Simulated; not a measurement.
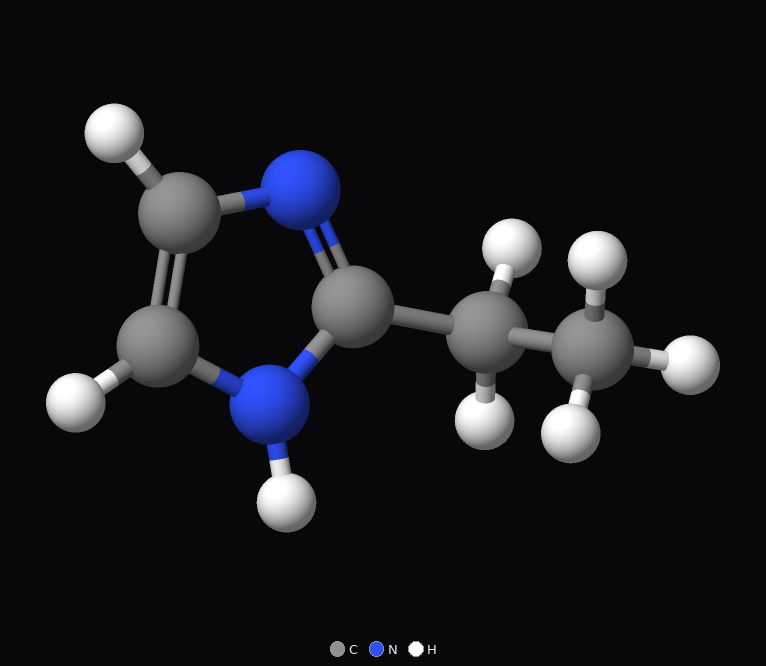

Source: calculation with the program.

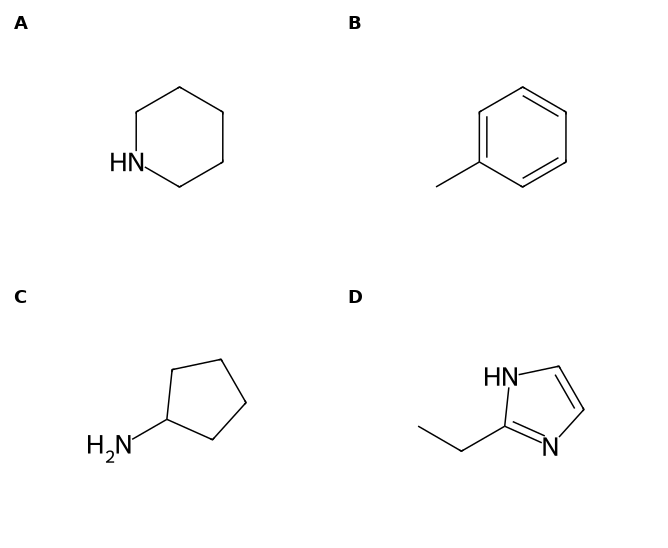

**The first picture shows one of the molecules drawn in the second. Which?**

D, `CCc1ncc[nH]1`.

Run times: 4 timed runs behind this needed 11 to 20 s of wall time each, on 2 threads of AMD EPYC 7R13, plus one NVIDIA H100 GPU for 2 of the runs. Shared hosts and GPUs; development build.
